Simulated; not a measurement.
# Si64O defect cell: relaxing the atoms and nudged elastic band

The task, for Si64O defect cell: 3 runs in a chain (relaxing the atoms and nudged elastic band).

Method: DFT PBE, scalar-relativistic, plane waves, PAW.

## (1) The starting structure

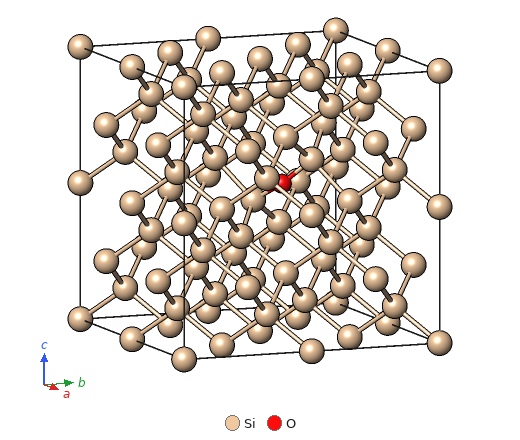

Start, viewed slightly off an axis; silicon light orange, oxygen red. Atoms on the faces are drawn again on the opposite ones.

Coordinates:

```
CELL_PARAMETERS angstrom
10.86200 0.00000 0.00000
0.00000 10.86200 0.00000
0.00000 0.00000 10.86200
ATOMIC_POSITIONS crystal
Si 0.00000 0.00000 0.00000
Si 0.00000 0.00000 0.50000
Si 0.00000 0.50000 0.00000
Si 0.00000 0.50000 0.50000
Si 0.50000 0.00000 0.00000
Si 0.50000 0.00000 0.50000
Si 0.50000 0.50000 0.00000
Si 0.48140 0.48140 0.48140
Si 0.00000 0.25000 0.25000
Si 0.00000 0.25000 0.75000
Si 0.00000 0.75000 0.25000
Si 0.00000 0.75000 0.75000
Si 0.50000 0.25000 0.25000
Si 0.50000 0.25000 0.75000
Si 0.50000 0.75000 0.25000
Si 0.50000 0.75000 0.75000
Si 0.25000 0.00000 0.25000
Si 0.25000 0.00000 0.75000
Si 0.25000 0.50000 0.25000
Si 0.25000 0.50000 0.75000
Si 0.75000 0.00000 0.25000
Si 0.75000 0.00000 0.75000
Si 0.75000 0.50000 0.25000
Si 0.75000 0.50000 0.75000
Si 0.25000 0.25000 0.00000
Si 0.25000 0.25000 0.50000
Si 0.25000 0.75000 0.00000
Si 0.25000 0.75000 0.50000
Si 0.75000 0.25000 0.00000
Si 0.75000 0.25000 0.50000
Si 0.75000 0.75000 0.00000
Si 0.75000 0.75000 0.50000
Si 0.12500 0.12500 0.12500
Si 0.12500 0.12500 0.62500
Si 0.12500 0.62500 0.12500
Si 0.12500 0.62500 0.62500
Si 0.62500 0.12500 0.12500
Si 0.62500 0.12500 0.62500
Si 0.62500 0.62500 0.12500
Si 0.64360 0.64360 0.64360
Si 0.12500 0.37500 0.37500
Si 0.12500 0.37500 0.87500
Si 0.12500 0.87500 0.37500
Si 0.12500 0.87500 0.87500
Si 0.62500 0.37500 0.37500
Si 0.62500 0.37500 0.87500
Si 0.62500 0.87500 0.37500
Si 0.62500 0.87500 0.87500
Si 0.37500 0.12500 0.37500
Si 0.37500 0.12500 0.87500
Si 0.37500 0.62500 0.37500
Si 0.37500 0.62500 0.87500
Si 0.87500 0.12500 0.37500
Si 0.87500 0.12500 0.87500
Si 0.87500 0.62500 0.37500
Si 0.87500 0.62500 0.87500
Si 0.37500 0.37500 0.12500
Si 0.37500 0.37500 0.62500
Si 0.37500 0.87500 0.12500
Si 0.37500 0.87500 0.62500
Si 0.87500 0.37500 0.12500
Si 0.87500 0.37500 0.62500
Si 0.87500 0.87500 0.12500
Si 0.87500 0.87500 0.62500
O 0.58505 0.55122 0.55122
```

## (2) Relaxing the atoms: Si64O defect cell, no spin

File input.yaml:

```yaml
crystal:
  lattice:
    - [10.862, 0.0, 0.0]
    - [0.0, 10.862, 0.0]
    - [0.0, 0.0, 10.862]
  atoms:
    - { symbol: Si, position: [0.0, 0.0, 0.0] }
    - { symbol: Si, position: [0.0, 0.0, 0.5] }
    - { symbol: Si, position: [0.0, 0.5, 0.0] }
    - { symbol: Si, position: [0.0, 0.5, 0.5] }
    - { symbol: Si, position: [0.5, 0.0, 0.0] }
    - { symbol: Si, position: [0.5, 0.0, 0.5] }
    - { symbol: Si, position: [0.5, 0.5, 0.0] }
    - { symbol: Si, position: [0.48139637, 0.48139637, 0.48139637] }
    - { symbol: Si, position: [0.0, 0.25, 0.25] }
    - { symbol: Si, position: [0.0, 0.25, 0.75] }
    - { symbol: Si, position: [0.0, 0.75, 0.25] }
    - { symbol: Si, position: [0.0, 0.75, 0.75] }
    - { symbol: Si, position: [0.5, 0.25, 0.25] }
    - { symbol: Si, position: [0.5, 0.25, 0.75] }
    - { symbol: Si, position: [0.5, 0.75, 0.25] }
    - { symbol: Si, position: [0.5, 0.75, 0.75] }
    - { symbol: Si, position: [0.25, 0.0, 0.25] }
    - { symbol: Si, position: [0.25, 0.0, 0.75] }
    - { symbol: Si, position: [0.25, 0.5, 0.25] }
    - { symbol: Si, position: [0.25, 0.5, 0.75] }
    - { symbol: Si, position: [0.75, 0.0, 0.25] }
    - { symbol: Si, position: [0.75, 0.0, 0.75] }
    - { symbol: Si, position: [0.75, 0.5, 0.25] }
    - { symbol: Si, position: [0.75, 0.5, 0.75] }
    - { symbol: Si, position: [0.25, 0.25, 0.0] }
    - { symbol: Si, position: [0.25, 0.25, 0.5] }
    - { symbol: Si, position: [0.25, 0.75, 0.0] }
    - { symbol: Si, position: [0.25, 0.75, 0.5] }
    - { symbol: Si, position: [0.75, 0.25, 0.0] }
    - { symbol: Si, position: [0.75, 0.25, 0.5] }
    - { symbol: Si, position: [0.75, 0.75, 0.0] }
    - { symbol: Si, position: [0.75, 0.75, 0.5] }
    - { symbol: Si, position: [0.125, 0.125, 0.125] }
    - { symbol: Si, position: [0.125, 0.125, 0.625] }
    - { symbol: Si, position: [0.125, 0.625, 0.125] }
    - { symbol: Si, position: [0.125, 0.625, 0.625] }
    - { symbol: Si, position: [0.625, 0.125, 0.125] }
    - { symbol: Si, position: [0.625, 0.125, 0.625] }
    - { symbol: Si, position: [0.625, 0.625, 0.125] }
    - { symbol: Si, position: [0.64360363, 0.64360363, 0.64360363] }
    - { symbol: Si, position: [0.125, 0.375, 0.375] }
    - { symbol: Si, position: [0.125, 0.375, 0.875] }
    - { symbol: Si, position: [0.125, 0.875, 0.375] }
    - { symbol: Si, position: [0.125, 0.875, 0.875] }
    - { symbol: Si, position: [0.625, 0.375, 0.375] }
    - { symbol: Si, position: [0.625, 0.375, 0.875] }
    - { symbol: Si, position: [0.625, 0.875, 0.375] }
    - { symbol: Si, position: [0.625, 0.875, 0.875] }
    - { symbol: Si, position: [0.375, 0.125, 0.375] }
    - { symbol: Si, position: [0.375, 0.125, 0.875] }
    - { symbol: Si, position: [0.375, 0.625, 0.375] }
    - { symbol: Si, position: [0.375, 0.625, 0.875] }
    - { symbol: Si, position: [0.875, 0.125, 0.375] }
    - { symbol: Si, position: [0.875, 0.125, 0.875] }
    - { symbol: Si, position: [0.875, 0.625, 0.375] }
    - { symbol: Si, position: [0.875, 0.625, 0.875] }
    - { symbol: Si, position: [0.375, 0.375, 0.125] }
    - { symbol: Si, position: [0.375, 0.375, 0.625] }
    - { symbol: Si, position: [0.375, 0.875, 0.125] }
    - { symbol: Si, position: [0.375, 0.875, 0.625] }
    - { symbol: Si, position: [0.875, 0.375, 0.125] }
    - { symbol: Si, position: [0.875, 0.375, 0.625] }
    - { symbol: Si, position: [0.875, 0.875, 0.125] }
    - { symbol: Si, position: [0.875, 0.875, 0.625] }
    - { symbol: O, position: [0.585051, 0.5512245, 0.5512245] }
scf:
  occupations: { method: fixed }
output:
  forces: true
  stress: false
  eigenvalues: true
kpoints:
  mp_grid: { grid: [2, 2, 2], shift: [0.5, 0.5, 0.5] }
hamiltonian:
  xc: pbe
relax:
  f_tol: 0.01
  max_steps: 100
```

Started as:

```
> dft run input.yaml --threads 8 --pin off --max-ram 18432MiB --backend cpu --events-out ev --progress --plain --runs-dir out
```

The log of the run, shortened:

```text
Warning: RAYON_NUM_THREADS=8 ignored (pool sized by the plan → 8); use --threads N
[...]
Pseudopotentials: kind: paw
Pseudopotential: Si, paw, valence charge 4, recommended cutoff 420 eV (normal), Si.paw
Pseudopotential: O, paw, valence charge 6, recommended cutoff 420 eV (normal), O.paw
Functional definition: PBE
[...]
Crystal: 65 atoms, lattice volume = 1281.532 Å³
Basis set: ecut = 420 eV, 25173 PW (Γ), exchange–correlation on 150×150×150 points (8 copies of the dense FFT grid, shifted against one another)
Bands: 196, of which v1, the nominal top of the filled ones, is band 131 counted from 1 (130 counted from 0)
Symmetry: 2 space group operations
Space group: Cm (ITA 8), of the structure as read, at distance tolerance 1.1e-4 Å
[...]
    - { symbol: Si, position: [0.882939736489631, 0.6286258394571984, 0.8836732943085454] }
    - { symbol: Si, position: [0.3727589380818148, 0.3735296005811007, 0.12239626169614805] }
    - { symbol: Si, position: [0.3686955156389966, 0.37056461619804687, 0.624259495389079] }
    - { symbol: Si, position: [0.37651034683516676, 0.8741061272417708, 0.12569739891977694] }
    - { symbol: Si, position: [0.3748182815181453, 0.87496983875967, 0.6243068673924216] }
    - { symbol: Si, position: [0.8735304249025106, 0.3765400760011337, 0.12658584380833712] }
    - { symbol: Si, position: [0.871638477186683, 0.3780681987118701, 0.6252922019138007] }
    - { symbol: Si, position: [0.8751852087001112, 0.8758411146336634, 0.12705236368520995] }
    - { symbol: Si, position: [0.882939736489631, 0.8836732943085454, 0.6286258394571984] }
    - { symbol: O, position: [0.5967100234581371, 0.54546796168997, 0.54546796168997] }
```

Run time: 55 s. Hardware: 8 threads of Intel Xeon 6975P-C (Granite Rapids), shared host; peak memory 3.5 GiB.

The steps of the relaxation:

| step | E - E(step 1) (eV/cell) | largest force component (eV/Å) |
| --- | --- | --- |
| 1 | 0.0000 | 1.6200 |
| 2 | -0.6385 | 0.9072 |
| 3 | -0.7100 | 0.1158 |
| 4 | -0.7141 | 0.1086 |
| 5 | -0.7186 | 0.0145 |
| 6 | -0.7190 | 0.0052 |

Step 1 is the start.

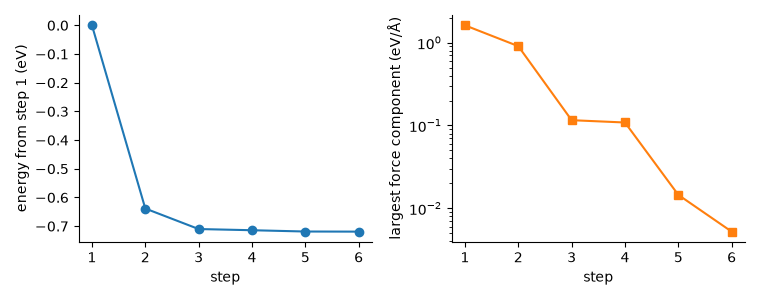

Energy and largest force along the relaxation.

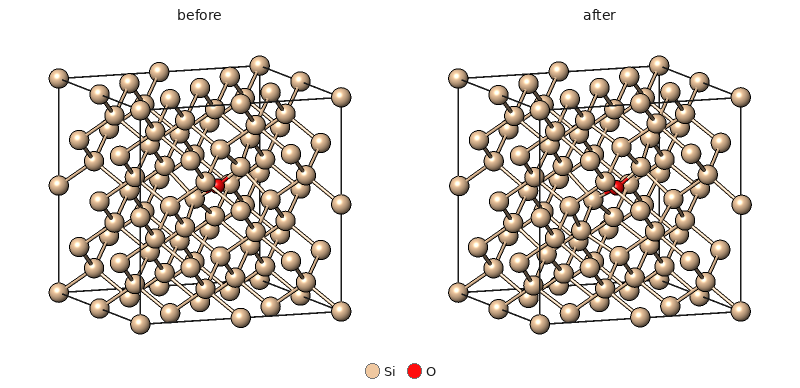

The structure before (left) and after (right) the relaxation, drawn at the same scale.

## (3) Relaxing the atoms

input.yaml, as its differences from that of step 2:

```diff
@@ -13,3 +13,3 @@
     - { symbol: Si, position: [0.5, 0.5, 0.0] }
-    - { symbol: Si, position: [0.48139637, 0.48139637, 0.48139637] }
+    - { symbol: Si, position: [0.48139637, 0.51860363, 0.51860363] }
     - { symbol: Si, position: [0.0, 0.25, 0.25] }
@@ -45,3 +45,3 @@
     - { symbol: Si, position: [0.625, 0.625, 0.125] }
-    - { symbol: Si, position: [0.64360363, 0.64360363, 0.64360363] }
+    - { symbol: Si, position: [0.625, 0.625, 0.625] }
     - { symbol: Si, position: [0.125, 0.375, 0.375] }
@@ -50,3 +50,3 @@
     - { symbol: Si, position: [0.125, 0.875, 0.875] }
-    - { symbol: Si, position: [0.625, 0.375, 0.375] }
+    - { symbol: Si, position: [0.64360363, 0.35639637, 0.35639637] }
     - { symbol: Si, position: [0.625, 0.375, 0.875] }
@@ -70,3 +70,3 @@
     - { symbol: Si, position: [0.875, 0.875, 0.625] }
-    - { symbol: O, position: [0.585051, 0.5512245, 0.5512245] }
+    - { symbol: O, position: [0.585051, 0.4487755, 0.4487755] }
 scf:
```

Started as:

```
> dft run input.yaml --threads 8 --pin off --max-ram 18432MiB --backend cpu --events-out ev --progress --plain --runs-dir out
```

The log of the run, shortened:

```text
Warning: RAYON_NUM_THREADS=8 ignored (pool sized by the plan → 8); use --threads N
[...]
Pseudopotentials: kind: paw
Pseudopotential: Si, paw, valence charge 4, recommended cutoff 420 eV (normal), Si.paw
Pseudopotential: O, paw, valence charge 6, recommended cutoff 420 eV (normal), O.paw
Functional definition: PBE
[...]
Crystal: 65 atoms, lattice volume = 1281.532 Å³
[...]
    - { symbol: Si, position: [0.3727589367529751, 0.8776037337189162, 0.6264704003031246] }
    - { symbol: Si, position: [0.8829397382150836, 0.37137416208793755, 0.11632670420086211] }
    - { symbol: Si, position: [0.8716384778387475, 0.37470779940867915, 0.621931802724388] }
    - { symbol: Si, position: [0.875185205252261, 0.8729476390557224, 0.12415888768592183] }
    - { symbol: Si, position: [0.8735304263835549, 0.8734141559153601, 0.6234599255963933] }
    - { symbol: O, position: [0.5967100681654433, 0.45453205980963274, 0.45453205980963274] }
```

It took 63 s on 8 threads of Intel Xeon 6975P-C (Granite Rapids), shared host; peak memory 3.5 GiB.

Step by step:

```
step  energy from step 1 (eV/cell)  largest force component (eV/Å)
   1                        0.0000                          1.6200
   2                       -0.6385                          0.9072
   3                       -0.7100                          0.1158
   4                       -0.7141                          0.1086
   5                       -0.7186                          0.0145
   6                       -0.7190                          0.0052
```

Step 1 is the start.

(Continued in part 2 of 3.)
